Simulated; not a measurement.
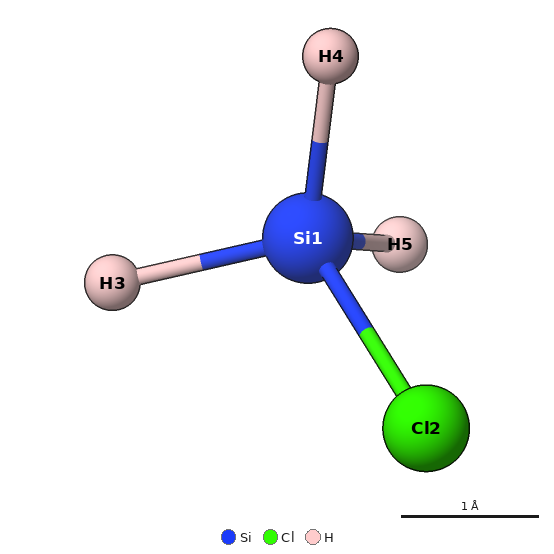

The atoms are numbered. Computed geometry: PBE0-D4/def2-TZVP optimisation.

Estimate the angles Cl2–Si1–H3, H3–Si1–H4.

| angle | degrees |
| --- | --- |
| Cl2–Si1–H3 | 108.5 |
| H3–Si1–H4 | 110.4 |

Timing: the PBE0-D4/def2-TZVP relaxation behind this (5 atoms in its input) took 1.9 s of wall time on 4 threads of Arm Neoverse V1. The host was shared, so the time is rough. The program was a development build.
